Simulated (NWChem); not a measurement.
SiH₃F: single-point calculation

SiH₃F, computed with HF/cc-pVDZ, RHF (NWChem 7.3.0).

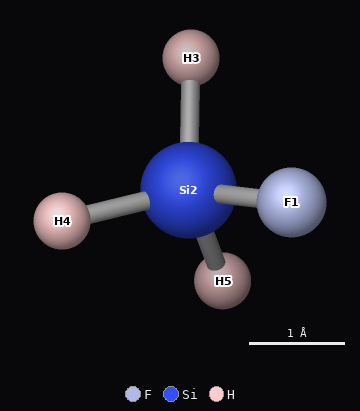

*The structure (ball-and-stick view, seen at a tilt; atoms are numbered from 1 in the order of the input).*

**Input file**
```
start mymol
memory stack 880 mb heap 220 mb global 1100 mb
geometry units angstrom noautosym nocenter noautoz
 F     -2.549780     2.672450    -2.417390
 Si    -2.047010     2.030480    -3.793940
 H     -1.257510     0.816270    -3.480910
 H     -1.208610     3.030470    -4.495670
 H     -3.235490     1.683720    -4.607920
end
basis spherical bse
 * library cc-pVDZ
end
scf
 thresh 1e-08
 maxiter 80
 print low
end
task scf energy
```

Run on 1 thread of AMD EPYC (Zen 5), 16 GiB of memory available, shared host.

Launch command:
```bash
nwchem mymol.nw > mymol.out
```

**Output**
```
Northwest Computational Chemistry Package (NWChem) 7.3.0
             --------------------------------------------------------

           Job information
           ---------------

    nwchem branch   = 7.3.0
    use scalapack   = T
    input           = mymol.nw
    prefix          = mymol.
    data base       = ./mymol.db
    status          = startup
    nproc           =        1

           Memory information
           ------------------

    heap     =     28835834 doubles =      220.0 Mbytes
    stack    =    115343359 doubles =      880.0 Mbytes
    global   =    144179200 doubles =     1100.0 Mbytes (distinct from heap & stack)
    total    =    288358393 doubles =     2200.0 Mbytes
    verify   = yes
    hardfail = no

           Directory information
           ---------------------

  0 permanent = .
  0 scratch   = .

                                NWChem Input Module
                                -------------------

 Scaling coordinates for geometry "geometry" by  1.889725989
 (inverse scale =  0.529177249)

                             Geometry "geometry" -> ""
                             -------------------------

 Output coordinates in angstroms (scale by  1.889725989 to convert to a.u.)

  No.       Tag          Charge          X              Y              Z
 ---- ---------------- ---------- -------------- -------------- --------------
    1 F                    9.0000    -2.54978000     2.67245000    -2.41739000
    2 Si                  14.0000    -2.04701000     2.03048000    -3.79394000
    3 H                    1.0000    -1.25751000     0.81627000    -3.48091000
    4 H                    1.0000    -1.20861000     3.03047000    -4.49567000
    5 H                    1.0000    -3.23549000     1.68372000    -4.60792000

      Atomic Mass
      -----------

      F                 18.998400
      Si                27.976930
      H                  1.007825

 Effective nuclear repulsion energy (a.u.)      63.0429359611

            Nuclear Dipole moment (a.u.)
            ----------------------------
        X                 Y               Z
 ---------------- ---------------- ----------------
  -108.2959823166   109.6215495085  -165.2681973107

            XYZ format geometry
            -------------------
     5
 geometry
 F                    -2.54978000     2.67245000    -2.41739000
 Si                   -2.04701000     2.03048000    -3.79394000
 H                    -1.25751000     0.81627000    -3.48091000
 H                    -1.20861000     3.03047000    -4.49567000
 H                    -3.23549000     1.68372000    -4.60792000

 ==============================================================================
                                internuclear distances
 ------------------------------------------------------------------------------
       center one      |      center two      | atomic units |  angstroms
 ------------------------------------------------------------------------------
    2 Si               |   1 F                |     3.02344  |     1.59994
    3 H                |   2 Si               |     2.80011  |     1.48176
    4 H                |   2 Si               |     2.79993  |     1.48166
    5 H                |   2 Si               |     2.79992  |     1.48165
 ------------------------------------------------------------------------------
                         number of included internuclear distances:          4
 ==============================================================================

 ==============================================================================
                                 internuclear angles
 ------------------------------------------------------------------------------
        center 1       |       center 2       |       center 3       |  degrees
 ------------------------------------------------------------------------------
    1 F                |   2 Si               |   3 H                |   108.33
    1 F                |   2 Si               |   4 H                |   108.33
    1 F                |   2 Si               |   5 H                |   108.33
    3 H                |   2 Si               |   4 H                |   110.59
    3 H                |   2 Si               |   5 H                |   110.59
    4 H                |   2 Si               |   5 H                |   110.59
 ------------------------------------------------------------------------------
                            number of included internuclear angles:          6
 ==============================================================================

 Summary of "ao basis" -> "" (spherical)
 ------------------------------------------------------------------------------
       Tag                 Description            Shells   Functions and Types
 ---------------- ------------------------------  ------  ---------------------
 *                          cc-pVDZ                   on all atoms

                      Basis "ao basis" -> "ao basis" (spherical)
                      -----
  [basis functions not shown]

 Summary of "ao basis" -> "ao basis" (spherical)
 ------------------------------------------------------------------------------
       Tag                 Description            Shells   Functions and Types
 ---------------- ------------------------------  ------  ---------------------
 F                          cc-pVDZ                  6       14   3s2p1d
 Si                         cc-pVDZ                  8       18   4s3p1d
 H                          cc-pVDZ                  3        5   2s1p

                                 NWChem SCF Module
                                 -----------------

  ao basis        = "ao basis"
  functions       =    47
  atoms           =     5
  closed shells   =    13
  open shells     =     0
  charge          =   0.00
  wavefunction    = RHF
  input vectors   = atomic
  output vectors  = ./mymol.movecs
  use symmetry    = F
  symmetry adapt  = F

 Forming initial guess at       0.0s

 Starting SCF solution at       0.3s

       Final RHF  results
       ------------------

         Total SCF energy =   -390.161743618370
      One-electron energy =   -667.485222840910
      Two-electron energy =    214.280543261391
 Nuclear repulsion energy =     63.042935961149

        Time for solution =      5.6s

 Task  times  cpu:        5.8s     wall:        5.8s
 Total times  cpu:        5.9s     wall:        5.9s
```

**Summary**

| quantity | value |
| --- | --- |
| outcome | converged |
| total energy | −390.161744 hartree |
| basis functions | 47 |
| wall time | 6.6 s |
| peak memory | 0.099 GiB |
